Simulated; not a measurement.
**Abstraction of H: SbH(CH3)2 + SiH2(CH2)Cl → SbH(CH2)(CH3) + SiH2(CH3)Cl**

Species: SbH(CH3)2, singlet; SiH2(CH2)Cl, doublet; SbH(CH2)(CH3), doublet; SiH2(CH3)Cl, singlet. A radical takes H: the energy is the difference in strength between two C–H bonds in different surroundings.

Shapes, held fixed at every level: PBE0-D4/def2-TZVP. Flexible molecules stand in one conformer, not always the lowest. Programs: an electronic-structure code. The zero-point and thermal change to 298 K, harmonic and unscaled (PBE0-D4/def2-TZVP), is -1.2 kJ/mol.

```
               level                   kind  ΔH(298 K) (kJ/mol)  less CCSD(T)/def2-TZVPP core time (sum over the molecules)
    SPW92/def2-TZVPP                    LDA                -7.3                     -7.3                               13 s
   PBE-D4/def2-TZVPP                    GGA                -2.5                     -2.5                               23 s
r2SCAN-D4/def2-TZVPP               meta-GGA                -1.8                     -1.8                               49 s
   B2PLYP/def2-TZVPP          double hybrid                +0.5                     +0.5                               48 s
      MP2/def2-TZVPP    perturbation theory                +2.6                     +2.6                                  –
     CCSD/def2-TZVPP  coupled cluster or CI                +0.7                     +0.7                                  –
  CCSD(T)/def2-TZVPP  coupled cluster or CI                 0.0                      0.0                             23 min
```

The highest level, CCSD(T)/def2-TZVPP, gives ΔH(298 K) = 0.0 kJ/mol; the levels span -7.3 to +2.6. That is about zero within the method's error. They disagree on the sign: 4 of 7 are positive. The column of differences is taken from that level and isn't an error. No measured value is set beside it here. Open shells run unrestricted unless RO is named. For atoms past krypton def2 sets carry core potentials with scalar relativity. Correlated rows may include outer-core shells of Sb, which these sets cover unevenly. Core time is wall time times threads, on shared x86 and Arm servers, and rough.

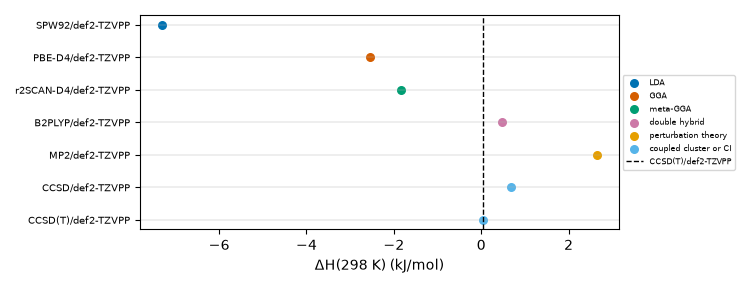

The values of the table, level by level.

Timing: 24 timed runs behind this (inputs of 7 to 10 atoms) needed 0.95 s to 4.9 min of wall time each (median 4.5 s), on 2 to 4 threads of Arm Neoverse V1 (where recorded). Among them: PBE-D4/def2-TZVPP single point (4 runs), 1.6 to 2.7 s each; r2SCAN-D4/def2-TZVPP single point (4 runs), 3.3 to 6.5 s each; CCSD(T)/def2-TZVPP single point (4 runs), 33 s to 4.9 min each; PBE0-D4/def2-TZVP vibrational analysis (4 runs), 49 s to 1.8 min each. Launch command of the longest: `dft run in.yaml --threads 4 --pin off --events-out ev --progress --plain --max-ram 10444MiB`. Each time covers all that its run computed. Some hosts were shared, and the program was a development build.
